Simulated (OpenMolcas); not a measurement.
Single-point calculation of BNH₄ (charge +1) (part 1 of 3)

The run: single-point calculation of BNH₄, charge +1, multiplicity 2. Method and program: MRCI/STO-3G (OpenMolcas 26.06).

The geometry is that of the parent species in another charge or spin state. The geometry comes from this level: PBE0-D4/def2-TZVP.

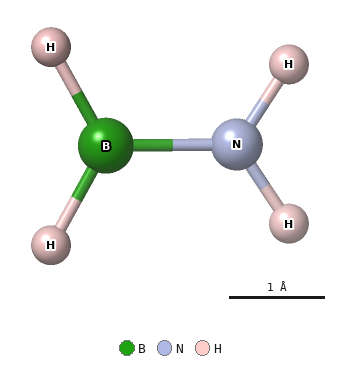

The structure as given in the input (ball-and-stick view, seen on its broad side). Bond lengths as drawn: B–H 1.20 Å, B–N 1.38 Å and H–N 1.01 Å.

Results in brief

| quantity | value |
| --- | --- |
| outcome | converged |
| total energy | −80.254756 hartree |
| basis functions | 14 |
| hardware | 1 thread of Arm Neoverse V1, 24 GiB of memory available, shared host |
| wall time | 4.2 s |
| peak memory | 0.37 GiB |

Input file
```
* BH4N MRCI
>>> EXPORT MOLCAS_PRINT=2

&gateway
 baslib=$CurrDir
 coord
 6
 angstrom
 B       -0.128200      -0.679600      -0.025600
 N        0.146100       0.677400       0.010800
 H        0.225800      -1.368000       0.887500
 H       -0.712000      -1.128700      -0.969200
 H       -0.121600       1.313700      -0.720800
 H        0.632000       1.121400       0.771300
 basis=STO-3G
 group=NoSym

&seward

&rasscf
 fileorb=$CurrDir/step2.RasOrb
 spin=2
 nactel=3 0 0
 inactive=6
 ras2=3
 orblisting=Nothing
 orbappear=Compact

&motra
 lumorb
 frozen=2

&guga
 electrons=11
 spin=2
 inactive=4
 active=3
 ciall=1

&mrci
 sdci
```

Launch command:
```bash
export MOLCAS_MEM=1860
pymolcas step5.input > step5.log
```

What the program printed
```
--- Start Module: gateway ---

                                              &GATEWAY

                       available to each process: 1.9 GB of memory, 1 thread

 Basis Set     1 Label: B.STO-3G
 Basis set is read from library:.
 basistype.tbl is not found

 Basis Set     2 Label: N.STO-3G
 Basis set is read from library:.
 basistype.tbl is not found

 Basis Set     3 Label: H.STO-3G
 Basis set is read from library:.
 basistype.tbl is not found

++    Symmetry information:
      ---------------------

                    Character Table for C1

                             E
                    a        1  x, y, xy, Rz, z, xz, Ry, yz, Rx, I
--

++    Basis set information:
      ----------------------

      Basis set label: B.STO-3G.........

      Electronic valence basis set:
      ------------------
      Associated Effective Charge   5.000000 au
      Associated Actual Charge      5.000000 au
      Nuclear Model: Point charge

      Shell  nPrim  nBasis  Cartesian Spherical Contaminant
         s       6       2        X
         p       3       1        X

      Basis set label: N.STO-3G.........

      Electronic valence basis set:
      ------------------
      Associated Effective Charge   7.000000 au
      Associated Actual Charge      7.000000 au
      Nuclear Model: Point charge

      Shell  nPrim  nBasis  Cartesian Spherical Contaminant
         s       6       2        X
         p       3       1        X

      Basis set label: H.STO-3G.........

      Electronic valence basis set:
      ------------------
      Associated Effective Charge   1.000000 au
      Associated Actual Charge      1.000000 au
      Nuclear Model: Point charge

      Shell  nPrim  nBasis  Cartesian Spherical Contaminant
         s       3       1        X
--

++    Molecular structure info:
      -------------------------

                    ************************************************
                    **** Cartesian Coordinates / bohr, angstrom ****
                    ************************************************

     Center  Label                x              y              z                     x              y              z
        1      B1              -0.242263      -1.284258      -0.048377             -0.128200      -0.679600      -0.025600
        2      N2               0.276089       1.280100       0.020409              0.146100       0.677400       0.010800
        3      H3               0.426700      -2.585145       1.677132              0.225800      -1.368000       0.887500
        4      H4              -1.345485      -2.132934      -1.831523             -0.712000      -1.128700      -0.969200
        5      H5              -0.229791       2.482533      -1.362115             -0.121600       1.313700      -0.720800
        6      H6               1.194307       2.119139       1.457546              0.632000       1.121400       0.771300

                    ***************************************
                    *    InterNuclear Distances / bohr    *
                    ***************************************

               1 B1            2 N2            3 H3            4 H4            5 H5            6 H6
    1 B1       0.000000
    2 N2       2.617127        0.000000
    3 H3       2.262123        4.208033        0.000000
    4 H4       2.262069        4.208082        3.956740        0.000000
    5 H5       3.989333        1.900824        5.945533        4.771546        0.000000
    6 H6       3.989316        1.900650        4.771554        5.945472        3.179716        0.000000

                    *******************************************
                    *    InterNuclear Distances / angstrom    *
                    *******************************************

               1 B1            2 N2            3 H3            4 H4            5 H5            6 H6
    1 B1       0.000000
    2 N2       1.384924        0.000000
    3 H3       1.197064        2.226795        0.000000
    4 H4       1.197036        2.226821        2.093817        0.000000
    5 H5       2.111064        1.005873        3.146241        2.524994        0.000000
    6 H6       2.111055        1.005781        2.524998        3.146208        1.682633        0.000000

                    **************************************
                    *    Valence Bond Angles / degree    *
                    **************************************
                          Atom centers                 Phi
                      2 N2       1 B1       3 H3       119.00
                      2 N2       1 B1       4 H4       119.01
                      3 H3       1 B1       4 H4       121.99
                      1 B1       2 N2       5 H5       123.23
                      1 B1       2 N2       6 H6       123.24
                      5 H5       2 N2       6 H6       113.53

           ***************************************************************
           *              Valence Dihedral Angles / degree               *
           ***************************************************************
                    Atom centers                       Phi1     Phi2     Theta
           3 H3       1 B1       2 N2       5 H5        119.00   123.23   180.00
           3 H3       1 B1       2 N2       6 H6        119.00   123.24    -0.01
           4 H4       1 B1       2 N2       5 H5        119.01   123.23     0.01
           4 H4       1 B1       2 N2       6 H6        119.01   123.24   180.00
--

            Nuclear Potential Energy             32.31609304 au

--- Stop Module: gateway /rc=_RC_ALL_IS_WELL_ ---

--- Start Module: seward ---

                                              &SEWARD

                       available to each process: 1.9 GB of memory, 1 thread

               SEWARD will generate:
                  Multipole Moment integrals up to order  2
                  Kinetic Energy integrals
                  Nuclear Attraction integrals (point charge)
                  One-Electron Hamiltonian integrals
                  Velocity integrals
                  Orbital angular momentum around (  0.0429   0.1263  -0.0105 )
                  Velocity quadrupole around (  0.0429   0.1263  -0.0105 )
                  Two-Electron Repulsion integrals

                   Integrals are discarded if absolute value <: 1.00E-14
                   Integral cutoff threshold is set to       <: 1.00E-16

            Nuclear Potential Energy             32.31609304 au

      Basis set specifications :
      Symmetry species         a
      Basis functions           14

--- Stop Module: seward /rc=_RC_ALL_IS_WELL_ ---

--- Start Module: rasscf ---

                                              &RASSCF

                       available to each process: 1.9 GB of memory, 1 thread

      Header of the ONEINT file:
      --------------------------

      OrdInt status: non-squared

      Cartesian coordinates in angstrom:
      -----------------------------------------------------
      No.  Label        X            Y            Z
      -----------------------------------------------------
       1   B1        -0.12820000  -0.67960000  -0.02560000
       2   N2         0.14610000   0.67740000   0.01080000
       3   H3         0.22580000  -1.36800000   0.88750000
       4   H4        -0.71200000  -1.12870000  -0.96920000
       5   H5        -0.12160000   1.31370000  -0.72080000
       6   H6         0.63200000   1.12140000   0.77130000
      -----------------------------------------------------
      Nuclear repulsion energy =   32.31609304

++    Wave function specifications:
      -----------------------------

      Number of closed shell electrons          12
      Number of electrons in active shells       3
      Max number of holes in RAS1 space          0
      Max nr of electrons in RAS3 space          0
      Number of inactive orbitals                6
      Number of active orbitals                  3
      Number of secondary orbitals               5
      Spin quantum number                      0.5
      State symmetry                             1
--

++    Orbital specifications:
      -----------------------

      Symmetry species                           1
                                                 a
      Frozen orbitals                            0
      Inactive orbitals                          6
      Active orbitals                            3
      RAS1 orbitals                              0
      RAS2 orbitals                              3
      RAS3 orbitals                              0
      Secondary orbitals                         5
      Deleted orbitals                           0
      Number of basis functions                 14
--

++    CI expansion specifications:
      ----------------------------

      Number of CSFs                             8
      Number of determinants                     9
      Number of root(s) required                 1
      Root chosen for geometry opt.              1
      CI root used                               1

      highest root included in the CI            1
      max. size of the explicit Hamiltonian      8
--

++    Optimization specifications:
      ----------------------------

      RASSCF algorithm: Conventional
      Maximum number of macro iterations       200
      Maximum number of SX iterations          100
      Threshold for RASSCF energy            1.000E-08
      Threshold for max MO rotation          1.000E-01
      Threshold for max BLB element          1.000E-04
      Level shift parameter                  5.000E-01
      Make Quasi-Newton update
--

      The MO-coefficients are taken from the file:
      step2.RasOrb
      Title: RASSCF average (pseudo-natural) orbitals

      Total molecular charge    1.00

      ************************************************************************************************************************
      *                                            Wave function control section                                             *
      ************************************************************************************************************************

                                         RASSCF iterations: Energy and convergence statistics
                                         ----------------------------------------------------
```
